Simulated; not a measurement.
CH$_{6}$GeO

Input file:

```
crystal:
  periodic: [false, false, false]
  atoms:
    - {symbol: Ge, position_ang: [-0.381083, 0.612565, -1.167426]}
    - {symbol: O, position_ang: [-0.341736, 0.558251, 0.635031]}
    - {symbol: C, position_ang: [0.339314, -0.544516, 1.222116]}
    - {symbol: H, position_ang: [-0.117243, -1.514155, 0.946983]}
    - {symbol: H, position_ang: [0.274468, -0.433219, 2.314724]}
    - {symbol: H, position_ang: [1.409306, -0.574003, 0.941787]}
    - {symbol: H, position_ang: [1.075916, 0.662092, -1.703300]}
    - {symbol: H, position_ang: [-1.168052, 1.896694, -1.493566]}
    - {symbol: H, position_ang: [-1.090888, -0.663709, -1.696338]}
basis:
  gaussian: {orbitals: def2-TZVP, initial_orbitals: start.molden}
hamiltonian: {xc: pbe0, dispersion: d4}
scf: {omitted_lower_state_checks: [starts]}
output: {orbitals: {seedname: orbitals}}
```

Launched as:

```sh
dft run in.yaml --threads 4 --pin off --events-out ev --progress --plain --max-ram 3916MiB
```

Geometry: PBE-D4/def2-TZVP.

All numbers below come from RKS PBE0-D4/def2-TZVP.

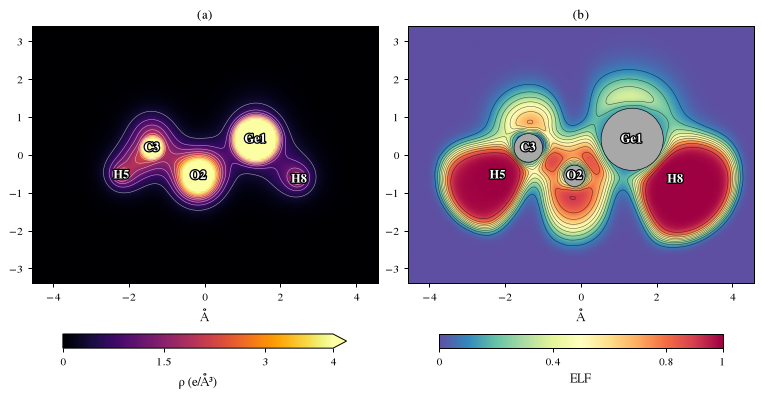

Figure 1. (a) electron density; (b) electron localisation function on the plane of atoms O2, Ge1 and H8. Grey discs cover the atomic cores in the ELF map.

**Describe what can be read from this map.**

The plane passes through Ge, O, C and H nuclei. C–O (1.42 Å): ρ is about 2 e/Å³ halfway, with its minimum of 1.7 e/Å³ about 0.5 Å from C; the ELF peaks at about 0.85 between the atoms, as expected for a shared but strongly polarised pair. Ge–O (1.80 Å): ρ is about 0.95 e/Å³ halfway; the ELF peaks at about 0.85 in the valence shell of O, 0.7 Å from its nucleus, and is about 0.35 at the midpoint. C–H (1.10 Å): ρ is about 2 e/Å³ halfway; the ELF climbs to about 1 towards the hydrogen, as it does in any bond to H; a covalent bond by its length. Ge–H (1.54 Å): ρ is about 1.1 e/Å³ halfway; the ELF climbs to about 1 towards the hydrogen. The ELF also peaks beside O2, away from the bonds: lone-pair regions.

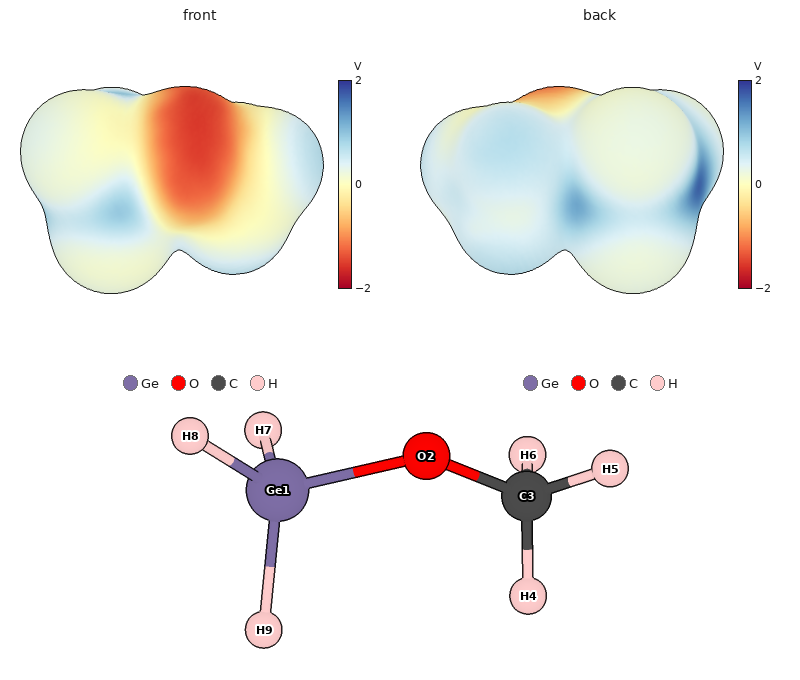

Figure 2. The molecular electrostatic potential painted on the density surface at 0.002 e/bohr³, seen from the front and from behind; red is negative and blue positive. The bare structure is drawn below in the same view.

**Which sites attract a positive test charge, and which a negative one?**

A positive charge is drawn to the negative regions and a negative charge to the positive ones. The most negative region (about −1.5 V, or −35 kcal/mol for a unit charge) lies over O2, the most positive (about +1.6 V, or +37 kcal/mol for a unit charge) over Ge1. O2 is a likely acceptor of a hydrogen bond.

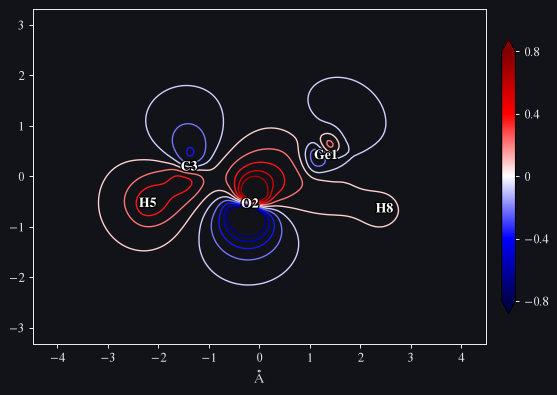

Figure 3. The HOMO−1 on the plane of atoms O2, Ge1 and H8 (values in Å⁻³ᐟ²; the overall sign is arbitrary).

**What is the character of this orbital?**

By Hirshfeld shares it lies mainly on O2 (about 50 %), C3 (about 15 %), Ge1 (about 10 %) and H5 (about 10 %). Its energy is −8.60 eV.

Timing: the PBE0-D4/def2-TZVP single point behind this (9 atoms in its input) took 1.9 s of wall time on 4 threads of Arm Neoverse V1. The host was shared, so the time is rough. The program was a development build.
